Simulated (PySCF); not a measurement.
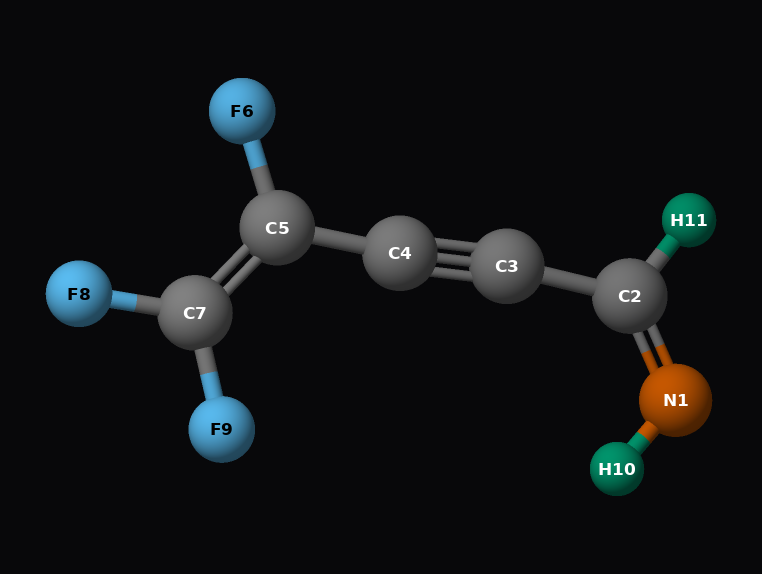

The computed structure is the end point of a GFN2-xTB optimisation. No frequency run is at hand to confirm it as a minimum. Electric field gradients from the ground-state density, PBE0/pcSseg-1 (PySCF 2.14.0), non-relativistic apart from any core potentials.

Give the largest field-gradient component, the quadrupole coupling constant and the asymmetry for 14N at N1 (Q = 20.44 mb), 2H at H10 (Q = 2.86 mb), 2H at H11 (Q = 2.86 mb).

| atom | V_zz (a.u.) | e²qQ/h (MHz) | η |
| --- | --- | --- | --- |
| N1 | −1.049 | −5.04 | 0.44 |
| H10 | 0.380 | 0.255 | 0.03 |
| H11 | 0.307 | 0.206 | 0.05 |

Time and hardware: the PBE0/pcSseg-1 NMR shielding run behind this (11 atoms in its input) took 17 s of wall time on one thread of Arm Neoverse V1, with a peak memory of 0.72 GiB. The host was shared with other jobs.
